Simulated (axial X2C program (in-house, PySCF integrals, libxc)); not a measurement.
Relativistic diatomic calculation for TeMo

- system: TeMo, single determinant with M_S = 2 and |Λ| = 1.
- method: M06, spin-free X2C-1e, Te dyall-cv3z, Mo dyall-cv3z (cores contracted) (axial X2C program (in-house, PySCF integrals, libxc))

### Input file
```
{"zs": [52, 42], "q": 0, "bas": ["dyall-cv3z", "dyall-cv3z"], "levels": ["PBE0", "HF", "M06"], "cc": true, "r0": 2.49, "thr": -1.0, "nmax": 90, "npts": 10, "nst": 2, "ntry": 6}
```

The line is the task of a batch: nuclear charges, charge, bases, the levels to run, a first guess of the distance and further settings. This report covers M06 without spin-orbit coupling. The log is that of the reference distance 2.535 Å.

Hardware: 1 thread of INTEL XEON PLATINUM @ 2.10GHz (Emerald Rapids), 24 GiB of memory available, shared host.

Launched within a batch (the task file carries these settings):
```bash
python <driver script> task.json out
```

### Log
```
spin-free X2C-1e  M06
basis functions 278  fitting functions 1312  grid points 5805
iter        total energy     max residual
   1     -10842.395841221     3.04e-01
   2     -10842.403950081     1.55e-02
   3     -10842.405482573     4.54e-02
   4     -10842.405797695     2.23e-03
   5     -10842.405842731     5.00e-03
   6     -10842.405861566     1.51e-03
   7     -10842.405866115     1.01e-03
   8     -10842.405867362     3.00e-04
   9     -10842.405867577     1.25e-04
  10     -10842.405867647     7.63e-05
  11     -10842.405867654     1.43e-05
converged
one-electron -15818.51989372  Coulomb 4822.90963799  exact exchange -80.31204378  xc functional -222.39008832  nuclear repulsion 455.90652018
```

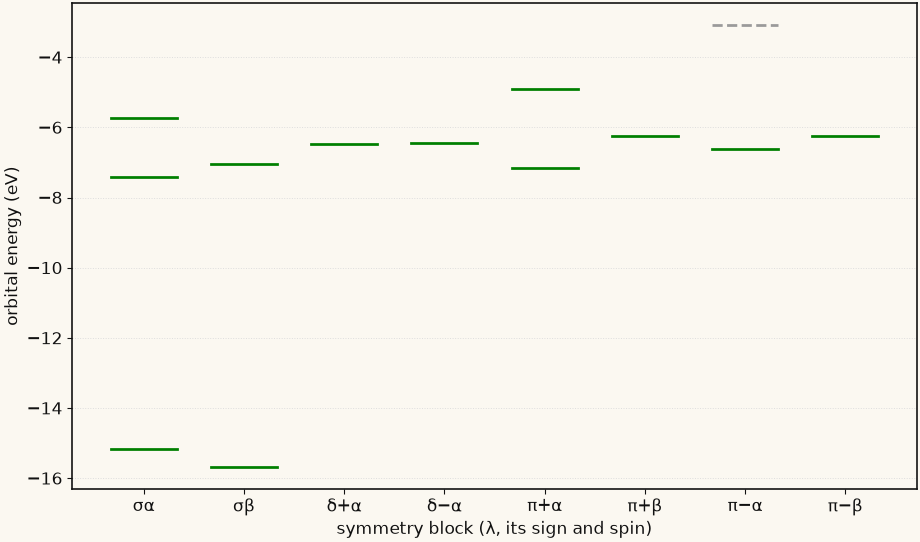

Orbital energies near the frontier at 2.54 Å, filled (solid) and empty (dashed); a label such as π−α means λ = −1 and α spin. The highest filled orbital (π+α; 57 % Te p, 24 % Mo d) lies at −4.91 eV, the lowest empty one (π−α; 52 % Te p, 25 % Mo d) at −3.09 eV.

### What the run reported

- outcome: not converged in a step after the SCF shown
- largest ⟨S²⟩ along the curve: 6.50
- wall time: 15 s
- peak memory: 0.82 GiB

### Diagnosis

The SCF whose log is shown converged, but a later step did not. The run therefore gave no full result.
